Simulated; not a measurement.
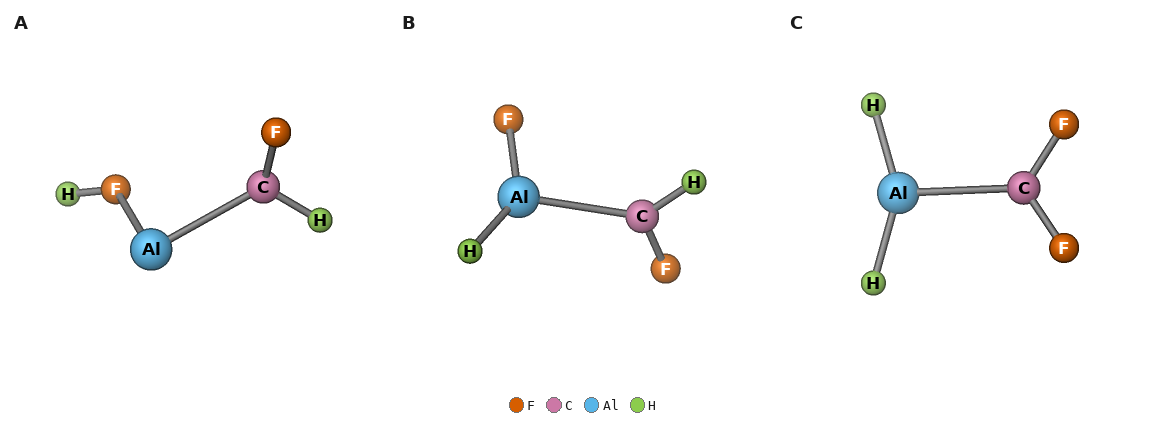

3 stationary structures of one formula. State: charge +1, singlet. Geometries: PBE0-D4/def2-TZVP. Electronic energies: ωB97M-V/def2-TZVPP, without zero-point energy. No frequency run is at hand to confirm each as a minimum.

Which is lowest in energy, and by how much?

B is lowest (C1); C lies 135.0 kJ/mol above it (C2v), A lies 154.2 kJ/mol above it (C1).

Cost: 3 timed runs behind this (wB97M-V/def2-TZVPP; inputs of 6 atoms) took 4.7 to 5.5 s of wall time each, on 2 threads of Intel Xeon Platinum 8488C. The hosts were shared with other jobs. The program was a development build.
